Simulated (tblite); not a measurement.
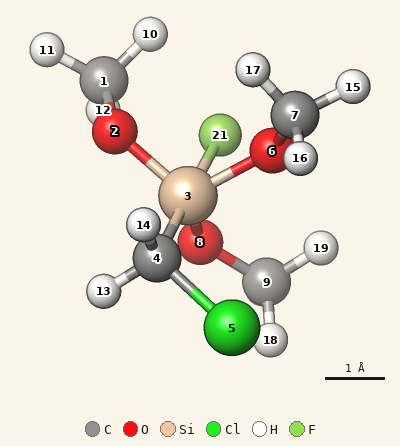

Fig. 1: The input geometry (ball-and-stick view, seen at a tilt; atoms are numbered from 1 in the order of the input). Bond lengths as drawn: C–Cl 1.80 Å, C–H 1.08 to 1.13 Å, C–O 1.37 to 1.40 Å, C–Si 1.84 Å, F–Si 1.78 Å and O–Si 1.64 to 1.67 Å.

Run report: C4H11ClFO3Si (charge −1), geometry relaxation (part 1 of 4)

C4H11ClFO3Si, charge −1, computed with GFN2-xTB geometry optimisation, gas phase (tblite 0.8.0).

Output:
```
step      E/eV     max force
  0   -1023.04486    8.171
  1   -1025.11280    3.766
  2   -1025.95610    1.790
  3   -1026.33322    0.948
  4   -1026.47904    0.790
  5   -1026.59036    0.684
  6   -1026.67443    0.704
  7   -1026.73160    0.448
  8   -1026.77972    0.570
  9   -1026.82719    0.607
 10   -1026.87476    0.542
 11   -1026.92006    0.474
 12   -1026.94982    0.357
 13   -1026.96770    0.321
 14   -1026.98042    0.234
 15   -1026.99009    0.232
 16   -1026.99909    0.207
 17   -1027.00745    0.194
 18   -1027.01605    0.217
 19   -1027.02720    0.237
 20   -1027.04209    0.260
 21   -1027.05850    0.312
 22   -1027.07408    0.286
 23   -1027.08766    0.271
 24   -1027.09756    0.210
 25   -1027.10477    0.163
 26   -1027.11049    0.157
 27   -1027.11611    0.215
 28   -1027.12352    0.239
 29   -1027.13203    0.190
 30   -1027.13903    0.192
 31   -1027.14464    0.183
 32   -1027.14968    0.160
 33   -1027.15445    0.163
 34   -1027.15978    0.160
 35   -1027.16474    0.137
 36   -1027.16877    0.160
 37   -1027.17216    0.121
 38   -1027.17534    0.146
 39   -1027.17817    0.121
 40   -1027.18116    0.150
 41   -1027.18465    0.162
 42   -1027.19037    0.165
 43   -1027.19683    0.220
 44   -1027.20508    0.226
 45   -1027.21206    0.171
 46   -1027.21737    0.168
 47   -1027.22084    0.145
 48   -1027.22346    0.143
 49   -1027.22524    0.085
 50   -1027.22657    0.086
 51   -1027.22805    0.076
 52   -1027.22910    0.071
 53   -1027.23042    0.078
 54   -1027.23148    0.072
 55   -1027.23251    0.069
 56   -1027.23333    0.072
 57   -1027.23394    0.072
 58   -1027.23442    0.063
 59   -1027.23490    0.044
 60   -1027.23550    0.059
 61   -1027.23631    0.070
 62   -1027.23732    0.071
 63   -1027.23846    0.075
 64   -1027.23950    0.064
 65   -1027.24033    0.059
 66   -1027.24099    0.055
 67   -1027.24161    0.068
 68   -1027.24217    0.055
 69   -1027.24276    0.051
 70   -1027.24339    0.050
 71   -1027.24395    0.044
 72   -1027.24436    0.037
 73   -1027.24465    0.032
 74   -1027.24490    0.032
 75   -1027.24522    0.040
 76   -1027.24559    0.038
 77   -1027.24595    0.043
 78   -1027.24633    0.047
 79   -1027.24677    0.050
 80   -1027.24730    0.050
 81   -1027.24783    0.044
 82   -1027.24827    0.043
 83   -1027.24866    0.045
 84   -1027.24910    0.057
 85   -1027.24964    0.061
 86   -1027.25025    0.057
 87   -1027.25081    0.056
 88   -1027.25137    0.055
 89   -1027.25199    0.059
 90   -1027.25261    0.056
 91   -1027.25305    0.045
 92   -1027.25341    0.053
 93   -1027.25377    0.047
 94   -1027.25416    0.046
 95   -1027.25452    0.041
 96   -1027.25480    0.039
 97   -1027.25504    0.040
 98   -1027.25535    0.038
 99   -1027.25562    0.030
100   -1027.25583    0.035
101   -1027.25599    0.035
102   -1027.25615    0.032
103   -1027.25634    0.032
104   -1027.25656    0.026
105   -1027.25676    0.024
106   -1027.25690    0.024
107   -1027.25701    0.026
108   -1027.25711    0.021
109   -1027.25722    0.020
110   -1027.25732    0.028
111   -1027.25740    0.025
112   -1027.25748    0.024
113   -1027.25759    0.024
114   -1027.25768    0.019
115   -1027.25774    0.016
116   -1027.25777    0.013
117   -1027.25780    0.012
118   -1027.25784    0.015
119   -1027.25788    0.016
120   -1027.25792    0.011
121   -1027.25794    0.011
122   -1027.25797    0.011
123   -1027.25800    0.013
124   -1027.25805    0.016
125   -1027.25810    0.018
126   -1027.25816    0.018
127   -1027.25823    0.022
128   -1027.25830    0.020
129   -1027.25837    0.016
130   -1027.25843    0.017
131   -1027.25848    0.013
132   -1027.25852    0.014
133   -1027.25855    0.014
134   -1027.25858    0.012
135   -1027.25861    0.014
136   -1027.25865    0.018
137   -1027.25869    0.015
138   -1027.25871    0.010
139   -1027.25873    0.010
140   -1027.25875    0.010
```

Trajectory as extended XYZ (Å, eV, eV/Å), 39 of the 141 frames kept, from step=0 to step=140:
```
21
Properties=species:S:1:pos:R:3:forces:R:3 step=0 energy=-1023.04486
C    -2.0641   -0.8972   -1.5893   -1.4250   0.0220  -0.0680
O    -1.3347   -1.1402   -0.4499   -0.3080  -2.7370   1.8730
Si    0.0697   -0.3712    0.0297   -2.7140   3.5740  -4.5500
C     0.7038   -1.3845    1.4252    0.4740  -1.3280   1.6800
Cl    2.1718   -0.6491    2.1638   -0.4380  -0.3140  -0.1830
O    -0.2201    1.2009    0.4800    0.0560   1.2860   5.5330
C    -0.8227    1.6313    1.6673    0.6620   0.1730   0.7510
O     1.0731   -0.2855   -1.2630    7.2750  -3.7200  -0.0110
C     2.1389    0.5891   -1.4840   -0.4200  -0.0140   0.5080
H    -2.5450    0.1110   -1.5480    0.3210  -0.6540  -0.1370
H    -2.8937   -1.6403   -1.6509    0.3080  -0.0110   0.1680
H    -1.4689   -0.9743   -2.4928    0.1160   0.0750  -0.0490
H     0.9683   -2.4032    1.1165    0.1860   0.3120   0.0570
H    -0.0277   -1.5095    2.2415    0.3160   0.2550  -0.2600
H    -0.9397    2.7363    1.6454    0.1430  -0.5180  -0.0860
H    -0.2175    1.3700    2.5814   -0.3290   0.1740  -0.4600
H    -1.8265    1.1899    1.8053    0.2720   0.0230  -0.1460
H     3.0249    0.2630   -0.9343    0.3130   0.0800   0.1540
H     1.8678    1.6251   -1.1588    0.0940  -0.6080  -0.1680
H     2.3721    0.6063   -2.5490   -0.0970  -0.0590  -0.0640
F    -0.5351    0.6468   -1.3023   -4.8070   3.9900  -4.5430
21
Properties=species:S:1:pos:R:3:forces:R:3 step=4 energy=-1026.47904
C    -2.1105   -0.9475   -1.5668   -0.2030  -0.2270  -0.0790
O    -1.3554   -1.2342   -0.4191    0.2850   0.6470  -0.3530
Si   -0.0573   -0.1890   -0.2241    0.2490  -0.0730   0.1690
C     0.6822   -1.3794    1.4031   -0.3680   0.1440  -0.4350
Cl    2.1436   -0.6711    2.1534   -0.2170  -0.0140  -0.1850
O    -0.1338    1.2237    0.6455    0.3630  -0.0130  -0.2540
C    -0.8315    1.6419    1.7544    0.2870  -0.1620  -0.2040
O     1.2939   -0.4820   -1.1850   -0.3840   0.5480   0.3970
C     2.1748    0.5747   -1.4711    0.0220  -0.3660   0.1170
H    -2.5366    0.0626   -1.5423   -0.1770  -0.3600   0.1880
H    -2.9078   -1.6728   -1.6435   -0.2920  -0.4060   0.0080
H    -1.4811   -0.9769   -2.4637   -0.1660  -0.2570   0.1170
H     0.9889   -2.3937    1.1161   -0.0560   0.2780  -0.1110
H    -0.0194   -1.4918    2.2423    0.0320   0.1620  -0.2600
H    -0.9352    2.7279    1.6562   -0.0520   0.0200   0.2620
H    -0.2282    1.3809    2.6206   -0.1890   0.1020   0.5610
H    -1.8240    1.1885    1.8124   -0.0290  -0.0790   0.1060
H     3.0767    0.3015   -0.9282    0.4900   0.3620  -0.0500
H     1.8513    1.5806   -1.1597   -0.2090  -0.5380   0.0600
H     2.3705    0.6092   -2.5493    0.0010  -0.1120   0.0480
F    -0.6663    0.8615   -1.5177    0.6130   0.3410  -0.1010
21
Properties=species:S:1:pos:R:3:forces:R:3 step=7 energy=-1026.73160
C    -2.1406   -0.9856   -1.5697   -0.0090   0.0530  -0.0350
O    -1.3319   -1.1862   -0.4506   -0.0790  -0.0780   0.1150
Si   -0.0561   -0.1517   -0.2509    0.1090   0.0800   0.4270
C     0.6380   -1.3550    1.3457    0.0970   0.0820   0.0730
Cl    2.1092   -0.6745    2.1249   -0.1400   0.1560  -0.2320
O    -0.0731    1.2323    0.6575   -0.0530   0.2560   0.2580
C    -0.8057    1.6281    1.7585    0.0000   0.0640   0.1790
O     1.3023   -0.4704   -1.1249    0.2960  -0.1410  -0.1420
C     2.1950    0.5374   -1.4563    0.1660   0.2410   0.0050
H    -2.5645    0.0137   -1.5213   -0.3650   0.0010  -0.0680
H    -2.9410   -1.7295   -1.6362    0.1800  -0.1040   0.2000
H    -1.5067   -1.0115   -2.4514   -0.1700  -0.2140  -0.3050
H     0.9832   -2.3611    1.0954   -0.2160   0.0570  -0.3370
H    -0.0225   -1.4673    2.2102   -0.3030   0.1090  -0.2240
H    -0.9382    2.7219    1.6904    0.0510  -0.1790   0.1000
H    -0.2561    1.3956    2.6890   -0.1630   0.0170  -0.1350
H    -1.8149    1.1793    1.8229    0.3570  -0.0690  -0.1410
H     3.1430    0.3522   -0.9358    0.0390   0.0150  -0.0930
H     1.8224    1.5122   -1.1501   -0.0280   0.0830   0.0950
H     2.3692    0.5906   -2.5404   -0.0240  -0.2690   0.0740
F    -0.6165    0.9442   -1.5732    0.2550  -0.1600   0.1870
21
Properties=species:S:1:pos:R:3:forces:R:3 step=11 energy=-1026.92006
C    -2.1609   -1.0063   -1.5734    0.0330  -0.0350   0.1160
O    -1.3250   -1.1456   -0.4584    0.0460   0.1500  -0.0480
Si   -0.0188   -0.1205   -0.2079    0.0110  -0.0210  -0.4730
C     0.6082   -1.3166    1.3061   -0.2130   0.0100  -0.1100
Cl    2.0578   -0.6344    2.0526    0.0910   0.0730   0.0780
O    -0.0182    1.2879    0.7028    0.1610  -0.1530  -0.0810
C    -0.7834    1.6316    1.7941   -0.0020  -0.0200  -0.0680
O     1.3629   -0.4858   -1.0821    0.1360   0.0060   0.3310
C     2.2324    0.5436   -1.4409   -0.1230  -0.1500  -0.0150
H    -2.6684   -0.0361   -1.5290    0.0650  -0.1150  -0.2050
H    -2.9205   -1.8004   -1.5764    0.1520  -0.0070   0.2010
H    -1.5774   -1.0833   -2.4998   -0.1400   0.1510   0.1590
H     0.9207   -2.3152    0.9949   -0.1480   0.0760  -0.0920
H    -0.0992   -1.4219    2.1293   -0.0940  -0.0120  -0.0260
H    -0.9368    2.7071    1.7465   -0.1180   0.3110   0.0810
H    -0.2955    1.4008    2.7414    0.2740  -0.1560   0.1760
H    -1.7538    1.1404    1.7976   -0.2430  -0.1560  -0.0740
H     3.2098    0.3985   -0.9591   -0.1180  -0.0040   0.0340
H     1.8006    1.4900   -1.1254    0.2630   0.1650  -0.1620
H     2.3672    0.5210   -2.5261    0.0320   0.1340  -0.0550
F    -0.5071    0.9597   -1.5527   -0.0670  -0.2480   0.2360
21
Properties=species:S:1:pos:R:3:forces:R:3 step=15 energy=-1026.99009
C    -2.1673   -1.0171   -1.5607   -0.0330  -0.0140   0.0090
O    -1.3175   -1.1157   -0.4634   -0.0350  -0.0410   0.0580
Si   -0.0051   -0.1079   -0.2294   -0.0370   0.0960   0.2060
C     0.5744   -1.2969    1.2806    0.0150   0.0070   0.0630
Cl    2.0388   -0.6176    2.0343   -0.1630  -0.1270   0.0160
O     0.0138    1.2930    0.7184   -0.0580   0.0670   0.0180
C    -0.7757    1.6292    1.8039    0.0110  -0.0470   0.0090
O     1.4082   -0.4902   -1.0273    0.0390   0.0880   0.0210
C     2.2415    0.5379   -1.4402    0.1330   0.0920  -0.0370
H    -2.6999   -0.0642   -1.5598   -0.0420   0.0500   0.0080
H    -2.8943   -1.8327   -1.5213   -0.0210  -0.0770   0.1100
H    -1.6163   -1.0882   -2.5002    0.0800   0.0050  -0.0100
H     0.8757   -2.2887    0.9465   -0.0540   0.0040   0.0080
H    -0.1405   -1.4069    2.0959   -0.0230   0.0020   0.0040
H    -0.9499    2.7196    1.7785    0.0090  -0.2310   0.0190
H    -0.2808    1.3840    2.7611   -0.0220  -0.0260  -0.1840
H    -1.7473    1.1146    1.7781    0.1050   0.0650   0.0160
H     3.2187    0.4130   -0.9632    0.1010  -0.0090   0.0050
H     1.8343    1.5034   -1.1442    0.0920   0.0650  -0.1090
H     2.3686    0.5135   -2.5278   -0.0120   0.0020  -0.0420
F    -0.4845    0.9325   -1.5261   -0.0860   0.0290  -0.1900
21
Properties=species:S:1:pos:R:3:forces:R:3 step=18 energy=-1027.01605
C    -2.1763   -1.0259   -1.5522    0.0330   0.0250   0.0220
O    -1.3161   -1.0997   -0.4596   -0.0740  -0.0310   0.0960
Si   -0.0035   -0.0911   -0.2186   -0.0210  -0.0040  -0.1690
C     0.5532   -1.2872    1.2735   -0.0350  -0.0820   0.0700
Cl    2.0073   -0.6324    2.0351    0.0610  -0.0350   0.1340
O     0.0222    1.3024    0.7197   -0.0120   0.1610  -0.1450
C    -0.7690    1.6175    1.8042   -0.0180  -0.0040  -0.0090
O     1.4294   -0.4662   -0.9905   -0.0030   0.1220  -0.0490
C     2.2645    0.5443   -1.4454    0.0240   0.0840   0.0110
H    -2.7161   -0.0741   -1.5728   -0.0710  -0.0460   0.1040
H    -2.8865   -1.8593   -1.4778    0.0490   0.0900  -0.0380
H    -1.6222   -1.0868   -2.4928    0.0040  -0.1280   0.0260
H     0.8455   -2.2755    0.9284   -0.0430  -0.0800  -0.0150
H    -0.1624   -1.4014    2.0840   -0.1200  -0.0180   0.0520
H    -0.9573    2.6959    1.7976    0.0210   0.1060  -0.0150
H    -0.2712    1.3679    2.7471    0.0700  -0.1130   0.0840
H    -1.7358    1.1103    1.7731   -0.0740  -0.1330   0.0090
H     3.2391    0.4200   -0.9651    0.1490   0.0070  -0.0970
H     1.8706    1.5194   -1.1753    0.0060   0.1620   0.0160
H     2.3688    0.5140   -2.5357    0.0500  -0.1410  -0.0140
F    -0.4894    0.9227   -1.5431    0.0030   0.0600  -0.0740
21
Properties=species:S:1:pos:R:3:forces:R:3 step=22 energy=-1027.07408
C    -2.1886   -1.0402   -1.5204   -0.0030  -0.0330   0.0880
O    -1.3307   -1.0607   -0.4232    0.1160   0.2380  -0.0880
Si   -0.0033   -0.0465   -0.2319    0.0670   0.0760  -0.0620
C     0.4916   -1.2840    1.2755   -0.0030   0.1090  -0.1020
Cl    1.9476   -0.6869    2.0848    0.0070  -0.1060   0.1210
O     0.0211    1.3686    0.6776   -0.2490  -0.1390  -0.0180
C    -0.7569    1.5901    1.8016   -0.0070   0.0590  -0.0190
O     1.4795   -0.3677   -0.9214    0.0270  -0.0020   0.0160
C     2.3295    0.5928   -1.4587   -0.0740  -0.0260  -0.0420
H    -2.7743   -0.1132   -1.5677    0.0610  -0.0900   0.0790
H    -2.8579   -1.8955   -1.3919   -0.1110  -0.0020  -0.1790
H    -1.6340   -1.1255   -2.4624   -0.0690  -0.0630   0.1310
H     0.7570   -2.2685    0.8879   -0.0360   0.0270   0.1400
H    -0.2515   -1.3965    2.0682    0.0230  -0.0240  -0.1140
H    -0.9677    2.6642    1.8440    0.0080   0.0460   0.1170
H    -0.2310    1.2935    2.7227   -0.0270  -0.0060  -0.1260
H    -1.7180    1.0600    1.7626    0.1290  -0.0450  -0.0230
H     3.3256    0.4434   -1.0090   -0.1650   0.1380  -0.1700
H     1.9692    1.6037   -1.2470    0.1110  -0.1080   0.0260
H     2.3879    0.4705   -2.5513    0.0740  -0.0050   0.1130
F    -0.5003    0.9130   -1.6063    0.1190  -0.0440   0.1140
21
Properties=species:S:1:pos:R:3:forces:R:3 step=26 energy=-1027.11049
C    -2.2012   -1.0582   -1.4889   -0.0240   0.0090  -0.0350
O    -1.3267   -1.0041   -0.4121   -0.0640  -0.1370   0.0440
Si    0.0111   -0.0053   -0.2480    0.0200  -0.0750   0.0280
C     0.4544   -1.2628    1.2593    0.0740  -0.0100   0.0260
Cl    1.9036   -0.7395    2.1318   -0.0060  -0.0680   0.0930
O    -0.0119    1.4022    0.6499   -0.0360   0.1090  -0.0410
C    -0.7521    1.5801    1.8015   -0.0450  -0.0130   0.0160
O     1.5238   -0.3107   -0.8682    0.0730  -0.0670   0.0170
C     2.3620    0.6147   -1.4718    0.0110  -0.0250  -0.0320
H    -2.8128   -0.1539   -1.5507   -0.0110   0.0470  -0.0170
H    -2.8576   -1.9267   -1.3593    0.0060   0.0080   0.0530
H    -1.6568   -1.1672   -2.4294    0.0060   0.0310  -0.0420
H     0.6932   -2.2551    0.8774    0.0460   0.0010   0.0100
H    -0.3105   -1.3879    2.0286   -0.0320   0.1080  -0.0870
H    -0.9728    2.6490    1.8986   -0.0310  -0.0120   0.0620
H    -0.2094    1.2477    2.6950    0.0990   0.0020  -0.0220
H    -1.6883    1.0191    1.7538   -0.1320   0.0200   0.0480
H     3.3693    0.4856   -1.0616    0.0500  -0.0090   0.0530
H     2.0399    1.6391   -1.2861   -0.0740   0.0000  -0.0370
H     2.4085    0.4372   -2.5514   -0.0710   0.0520  -0.0970
F    -0.4709    0.9112   -1.6347    0.1400   0.0290  -0.0390
21
Properties=species:S:1:pos:R:3:forces:R:3 step=29 energy=-1027.13203
C    -2.2123   -1.0658   -1.4731    0.0600   0.0310   0.0080
O    -1.3339   -0.9940   -0.3964    0.1040   0.0540  -0.0520
Si    0.0265    0.0070   -0.2464   -0.0100  -0.0310  -0.1260
C     0.4530   -1.2496    1.2573   -0.1140  -0.0540  -0.0480
Cl    1.8742   -0.7961    2.1911    0.1070   0.0440   0.1270
O    -0.0605    1.4381    0.6210   -0.0020  -0.0780  -0.1300
C    -0.7618    1.5718    1.8030    0.0600  -0.0410  -0.0330
O     1.5654   -0.2882   -0.8358   -0.0580   0.0850   0.0090
C     2.3826    0.6254   -1.4899    0.0420   0.0220   0.0240
H    -2.8325   -0.1649   -1.5417    0.0360  -0.0190  -0.0210
H    -2.8610   -1.9412   -1.3342    0.0370   0.0700   0.0580
H    -1.6664   -1.1831   -2.4140   -0.0300   0.0610   0.0010
H     0.6649   -2.2487    0.8833    0.0860  -0.0450  -0.0880
H    -0.3508   -1.3602    1.9833   -0.0810   0.1220   0.0440
H    -0.9823    2.6319    1.9483   -0.0720   0.0750   0.0280
H    -0.1743    1.2193    2.6552    0.0550  -0.0610   0.1010
H    -1.6918    1.0027    1.7604   -0.1490   0.0070   0.1180
H     3.3964    0.5109   -1.0885    0.0530  -0.0380  -0.0410
H     2.0736    1.6602   -1.3214   -0.1430  -0.0970  -0.0340
H     2.4072    0.4321   -2.5711   -0.0800   0.0060   0.0510
F    -0.4215    0.9069   -1.6564    0.0990  -0.1110   0.0030
```

Timing: the GFN2-xTB geometry optimisation behind this (21 atoms in its input) needed 3.1 s of wall time on one thread of Intel Xeon 6975P-C. The host was shared with other jobs.
